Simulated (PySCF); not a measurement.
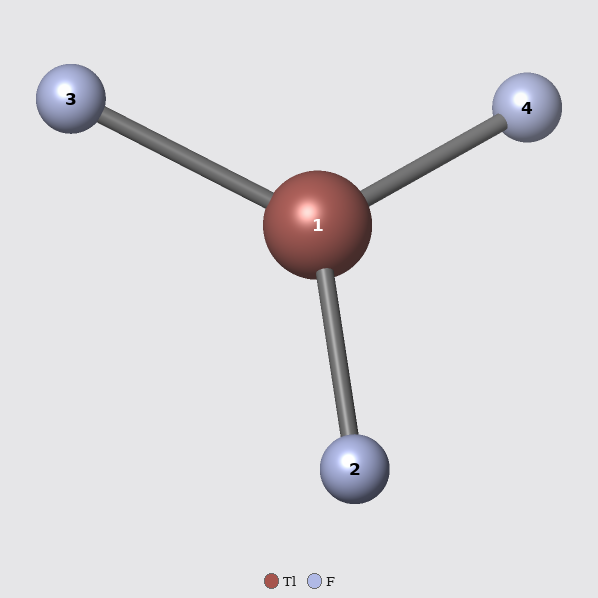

Atoms carry their numbers in the input. Computed geometry: PBE0/def2-TZVP with core potentials optimisation.

Question: What is the geometry at Tl1?

Answer: Tl1 has 3 neighbours (F2 at 1.99, F3 at 1.99, F4 at 1.99 Å); the arrangement is trigonal planar.

Time and hardware: the run behind this (4 atoms in its input) needed 22 s (wall time) on 4 threads (processor not recorded).
